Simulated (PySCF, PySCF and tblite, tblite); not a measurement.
# C9H11N: a path driven as a shift of bonds, and NMR exchange

Aim: the barrier and rate of a shift of bonds in C9H11N (`NCC1=C[C@@H]2C=C[C@@H]3[C@H]1[C@H]23`), and what it does to NMR lines.

Computed with tblite 0.8.0 (tight binding) and PySCF 2.14.0 (DFT, with response routines of our own); each step states its level. Atoms count from 0 throughout.

### Step 1. The molecule as given

21 atoms, charge 0, multiplicity 1; geometry from: force field or distance geometry start.

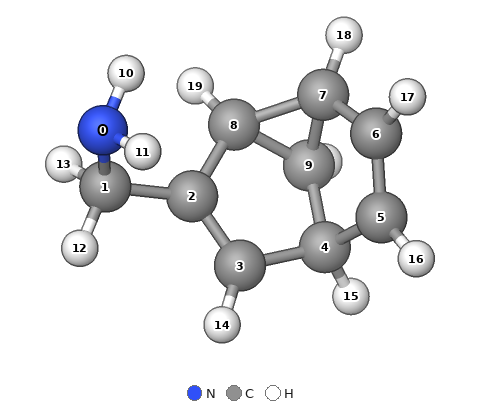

The starting geometry (nitrogen blue, carbon grey, hydrogen white), atoms numbered.

### Step 2. GFN2-xTB relaxation, start minimum

What the job is given:

```
{"job": {"xc": "GFN2-xTB", "basis": "xTB", "kind": "relax"}, "charge": 0, "multiplicity": 1}
N     -2.488800     0.281200     1.464500
C     -1.411700    -0.618800     1.791900
C     -0.265400    -0.484600     0.839900
C      0.957000     0.006300     1.116500
C      1.783800     0.040500    -0.140100
C      1.572300     1.397800    -0.803500
C      0.537400     1.319100    -1.660100
C     -0.022900    -0.044100    -1.781200
C     -0.413500    -0.928000    -0.580000
C      0.990700    -0.885200    -1.072200
H     -2.798900     0.091600     0.508300
H     -2.128600     1.230100     1.448700
H     -1.079800    -0.411000     2.834200
H     -1.770800    -1.655700     1.791600
H      1.284100     0.384900     2.082900
H      2.824000    -0.259600    -0.020200
H      2.130500     2.295500    -0.552400
H      0.148400     2.146900    -2.224100
H     -0.347300    -0.350300    -2.768700
H     -0.990900    -1.822300    -0.751300
H      1.481500    -1.717500    -1.525500
```

Launch:

```sh
OMP_NUM_THREADS=1 python ens_run.py task.json out
```

The driver reads the study from task.json and runs its stages one after another.

Output:

```text
step      E/eV     max force
  0    -754.21597    1.152
  1    -754.29404    0.725
  2    -754.35876    0.711
  3    -754.40655    0.535
  4    -754.43847    0.409
  5    -754.46046    0.336
  6    -754.47712    0.327
  7    -754.49326    0.291
  8    -754.50890    0.295
  9    -754.52160    0.234
 10    -754.52951    0.196
 11    -754.53532    0.198
 12    -754.54110    0.200
 13    -754.54772    0.212
 14    -754.55507    0.180
 15    -754.56195    0.192
 16    -754.56711    0.143
 17    -754.57042    0.115
 18    -754.57253    0.104
 19    -754.57389    0.080
 20    -754.57477    0.061
 21    -754.57551    0.068
 22    -754.57633    0.068
 23    -754.57723    0.068
 24    -754.57807    0.053
 25    -754.57882    0.055
 26    -754.57963    0.064
 27    -754.58065    0.070
 28    -754.58189    0.082
 29    -754.58320    0.082
 30    -754.58449    0.084
 31    -754.58574    0.074
 32    -754.58688    0.073
 33    -754.58776    0.054
 34    -754.58842    0.047
 35    -754.58903    0.060
 36    -754.58971    0.052
 37    -754.59041    0.051
 38    -754.59104    0.051
 39    -754.59164    0.051
 40    -754.59229    0.058
 41    -754.59298    0.070
 42    -754.59359    0.062
 43    -754.59408    0.048
 44    -754.59456    0.046
 45    -754.59506    0.048
 46    -754.59548    0.039
 47    -754.59574    0.031
 48    -754.59591    0.031
 49    -754.59610    0.029
 50    -754.59630    0.033
 51    -754.59646    0.022
 52    -754.59656    0.018
 53    -754.59663    0.018
 54    -754.59671    0.019
 55    -754.59679    0.017
 56    -754.59685    0.017
 57    -754.59690    0.017
 58    -754.59694    0.012
 59    -754.59697    0.010
 60    -754.59698    0.009
 61    -754.59700    0.007
 62    -754.59701    0.009
 63    -754.59702    0.008
 64    -754.59703    0.008
 65    -754.59704    0.009
 66    -754.59705    0.009
 67    -754.59706    0.011
 68    -754.59706    0.008
 69    -754.59707    0.006
 70    -754.59708    0.005
 71    -754.59708    0.006
 72    -754.59708    0.006
 73    -754.59709    0.005
 74    -754.59709    0.005
 75    -754.59710    0.006
 76    -754.59710    0.006
 77    -754.59711    0.006
 78    -754.59711    0.007
 79    -754.59712    0.010
 80    -754.59714    0.011
 81    -754.59716    0.014
 82    -754.59719    0.016
 83    -754.59723    0.014
 84    -754.59727    0.018
 85    -754.59731    0.016
 86    -754.59734    0.014
 87    -754.59736    0.013
 88    -754.59738    0.012
 89    -754.59742    0.015
 90    -754.59745    0.015
 91    -754.59749    0.014
 92    -754.59751    0.012
 93    -754.59754    0.012
 94    -754.59756    0.011
 95    -754.59759    0.012
 96    -754.59761    0.010
 97    -754.59762    0.008
 98    -754.59763    0.007
 99    -754.59764    0.008
100    -754.59765    0.009
101    -754.59765    0.007
102    -754.59766    0.003
103    -754.59766    0.002
```

It took 0.62 s on 1 thread of Arm Neoverse V2, shared host.

Relaxing gained 0.382 eV and moved the atoms by 0.20 Å on average (rms).

### Step 3. Relaxed scan, to the middle

What the job is given:

```
{"job": {"xc": "GFN2-xTB", "basis": "xTB", "coordinate": [["d", [8, 7], 1], ["d", [3, 5], -1]], "kind": "drive"}, "charge": 0, "multiplicity": 1}
N     -2.395110     0.444900     1.347920
C     -1.397665    -0.550676     1.730026
C     -0.205332    -0.556478     0.819889
C      1.002201    -0.029577     1.052646
C      1.845939    -0.029565    -0.200462
C      1.434318     1.344465    -0.673564
C      0.373941     1.268519    -1.479458
C      0.026968    -0.126982    -1.748310
C     -0.271914    -1.076621    -0.552643
C      1.103640    -0.979247    -1.141449
H     -2.710393     0.266436     0.399252
H     -1.974617     1.369211     1.356716
H     -1.084966    -0.333423     2.754349
H     -1.889728    -1.528304     1.716903
H      1.320645     0.459536     1.956627
H      2.911587    -0.197033    -0.066626
H      1.880364     2.240392    -0.279158
H     -0.176094     2.096071    -1.892499
H     -0.465992    -0.384612    -2.674568
H     -0.941722    -1.896367    -0.772354
H      1.605010    -1.783701    -1.654052
```

Output:

```text
point  coordinate     E/eV
  0     -0.541     -754.56191
  1     -0.382     -754.46560
  2     -0.195     -754.35432
  3     -0.001     -754.30924
```

Run time: 0.42 s. Hardware: 1 thread of Arm Neoverse V2, shared host.

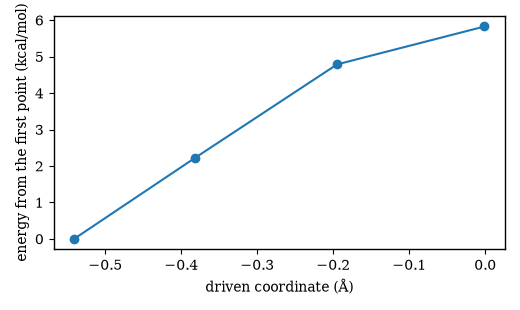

Energy along the scan.

### Step 4. Relaxed scan, from the middle, back

What the job is given:

```
{"job": {"xc": "GFN2-xTB", "basis": "xTB", "coordinate": [["d", [8, 7], 1], ["d", [3, 5], -1]], "kind": "drive"}, "charge": 0, "multiplicity": 1}
N     -2.374844     0.481248     1.323345
C     -1.380391    -0.520459     1.698776
C     -0.198622    -0.585333     0.773773
C      0.974388     0.162807     0.904396
C      1.901230    -0.105584    -0.243347
C      1.303576     1.255550    -0.432618
C      0.348957     1.226099    -1.446122
C      0.118291    -0.094313    -1.826495
C     -0.209075    -1.185769    -0.488785
C      1.112501    -1.005140    -1.172514
H     -2.709547     0.295916     0.383036
H     -1.950808     1.403582     1.319031
H     -1.044838    -0.283737     2.711668
H     -1.889492    -1.488919     1.721597
H      1.296710     0.612437     1.828180
H      2.961274    -0.253773    -0.100358
H      1.760724     2.155697    -0.060095
H     -0.240496     2.068260    -1.761481
H     -0.470879    -0.384434    -2.679117
H     -0.932477    -1.922629    -0.794065
H      1.597774    -1.809036    -1.707152
```

Output:

```text
point  coordinate     E/eV
  0     -0.099     -754.32144
  1     -0.196     -754.35564
  2     -0.291     -754.40679
  3     -0.381     -754.46795
  4     -0.463     -754.52198
  5     -0.541     -754.56245
  6     -0.617     -754.58771
  7     -0.692     -754.59554
```

Run time: 0.61 s. Hardware: 1 thread of Arm Neoverse V2, shared host.

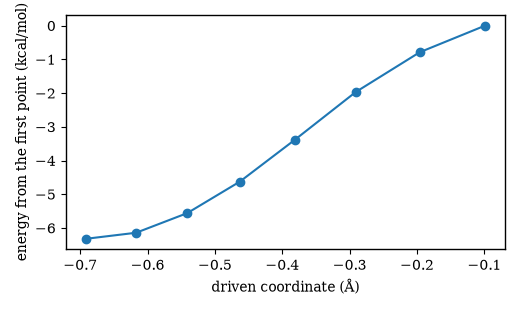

Energy along the scan.

### Step 5. Relaxed scan, from the middle, on

job is that of step 4.

Output:

```text
point  coordinate     E/eV
  0      0.097     -754.31970
  1      0.194     -754.35232
  2      0.290     -754.40361
  3      0.381     -754.46446
  4      0.463     -754.51869
  5      0.540     -754.55830
  6      0.617     -754.58395
  7      0.692     -754.59199
```

Run time: 0.64 s. Hardware: 1 thread of Arm Neoverse V2, shared host.

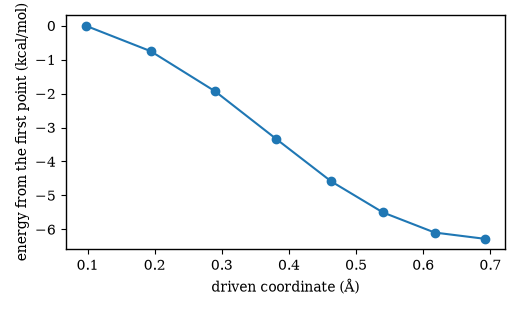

Energy along the scan.

### Step 6. Nudged elastic band, leg 1

What the job is given:

```
{"job": {"xc": "GFN2-xTB", "basis": "xTB", "kind": "neb"}, "charge": 0, "multiplicity": 1}
N     -2.402018     0.439863     1.335604
C     -1.407812    -0.558664     1.718490
C     -0.208934    -0.558000     0.816993
C      0.993046    -0.021036     1.055679
C      1.844188    -0.016541    -0.192456
C      1.424491     1.353748    -0.669417
C      0.369066     1.268709    -1.480973
C      0.034453    -0.129721    -1.750157
C     -0.263501    -1.080498    -0.555065
C      1.114400    -0.972932    -1.136401
H     -2.702669     0.273789     0.379951
H     -1.984278     1.364971     1.363292
H     -1.103195    -0.349112     2.746768
H     -1.899940    -1.536009     1.693672
H      1.302631     0.472784     1.960147
H      2.910379    -0.175876    -0.052280
H      1.861476     2.253501    -0.273551
H     -0.185107     2.091508    -1.898049
H     -0.451724    -0.392095    -2.678666
H     -0.925360    -1.905978    -0.777287
H      1.624782    -1.773891    -1.645538
```

Output:

```text
image   E - E0 / eV
  0       0.0000
  1       0.0284
  2       0.2875
  3       0.1702
  4       0.0126
  5       0.0022
  6      -0.0000
```

Wall time 1.2 s (1 thread of Arm Neoverse V2, shared host); peak memory 0.19 GiB.

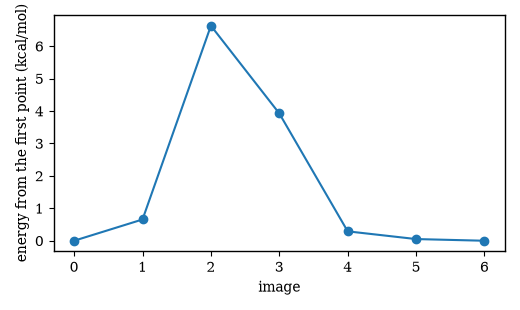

Energy along the band.

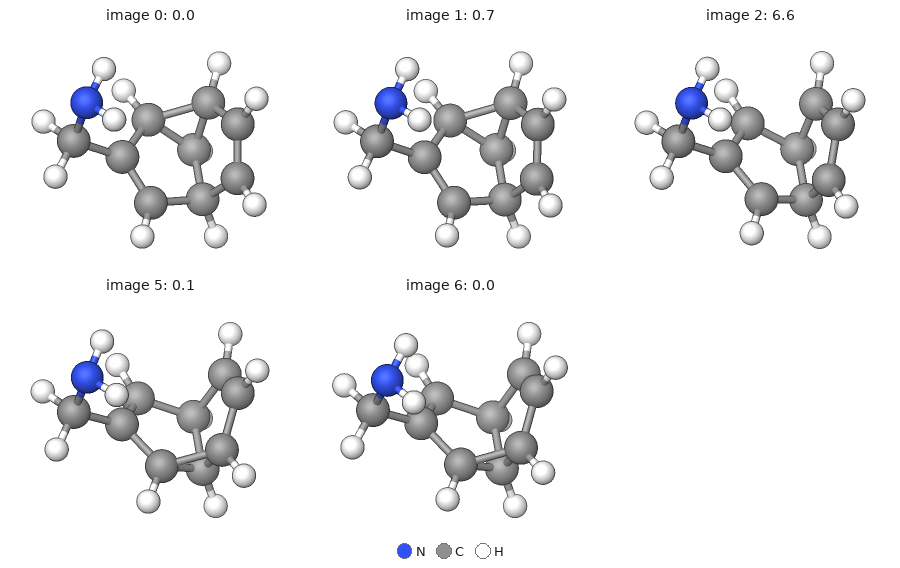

Images along the band, with energies in kcal/mol.

### Step 7. Saddle search, leg 1

What the job is given:

```
{"job": {"xc": "GFN2-xTB", "basis": "xTB", "kind": "saddle"}, "charge": 0, "multiplicity": 1}
N     -2.371248     0.477539     1.310945
C     -1.381404    -0.524850     1.696690
C     -0.196405    -0.595585     0.776329
C      0.971655     0.164901     0.907475
C      1.904163    -0.099807    -0.235859
C      1.296077     1.257151    -0.419886
C      0.344870     1.225212    -1.440471
C      0.127278    -0.091428    -1.828651
C     -0.197670    -1.201087    -0.479798
C      1.118376    -1.000571    -1.167809
H     -2.703337     0.290057     0.370051
H     -1.944703     1.398483     1.302851
H     -1.049423    -0.284578     2.710171
H     -1.891934    -1.492092     1.722324
H      1.283520     0.625097     1.829743
H      2.964796    -0.244930    -0.092792
H      1.739764     2.158722    -0.034418
H     -0.249117     2.065494    -1.752649
H     -0.459974    -0.383820    -2.681659
H     -0.913458    -1.944549    -0.786452
H      1.608174    -1.799359    -1.706134
```

Output:

```text
step      E/eV     max force
  0    -754.31012   0.0693
  1    -754.31272   0.0621
  2    -754.31310   0.0260
  3    -754.31324   0.0167
  4    -754.31327   0.0149
  5    -754.31326   0.0156
  6    -754.31327   0.0000
lowest wavenumbers (cm-1): -406.7 52.2 93.5 233.9 321.1 323.7
```

It took 3.5 s on 1 thread of Arm Neoverse V2, shared host; peak memory 0.19 GiB.

Point group Cs; 1 imaginary mode, 407i cm⁻¹, carried by C7, C5, C3, C8. Steps downhill from it reached both ends.

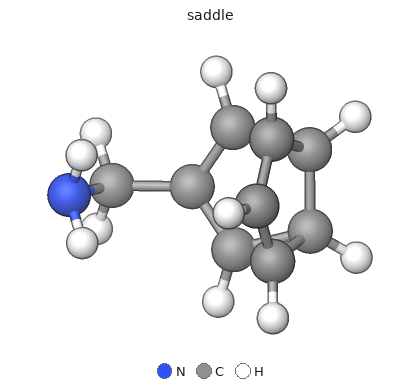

The saddle point.

[end of part 1 of 2]
